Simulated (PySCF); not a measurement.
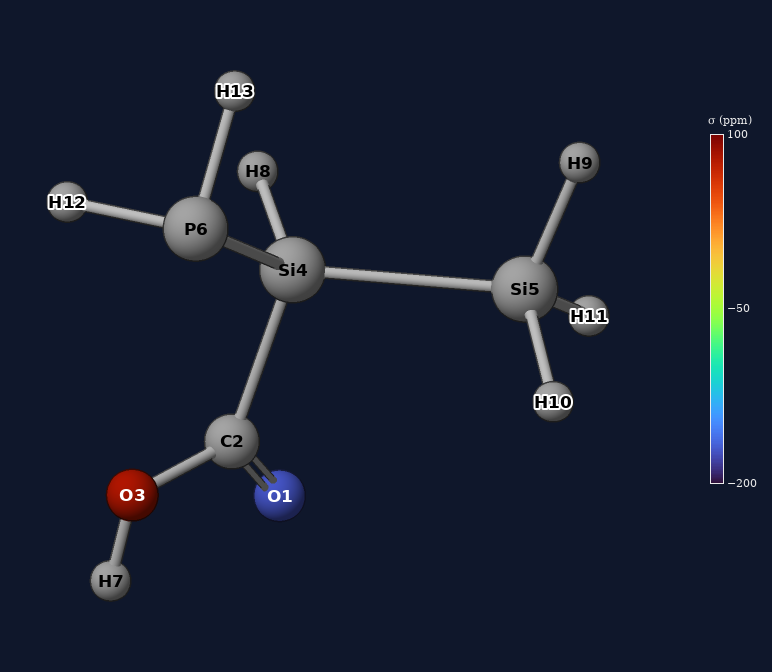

Atoms are coloured by their isotropic NMR shieldings (O only, the others grey). Computed geometry: PBE0-D3(BJ)/def2-SVP optimisation. No frequency run is at hand to confirm it as a minimum. Method: GIAO WP04/pcSseg-1 NMR shielding, non-relativistic, gas phase (PySCF 2.14.0).

List the isotropic NMR shieldings of the O atoms.

| atom | σ (ppm) |
| --- | --- |
| O1 | −172.7 |
| O3 | 81.9 |

The WP04/pcSseg-1 NMR shielding run behind this (13 atoms in its input) took 16 s of wall time on one thread of Arm Neoverse V2, with a peak memory of 0.88 GiB. The host was shared with other jobs.
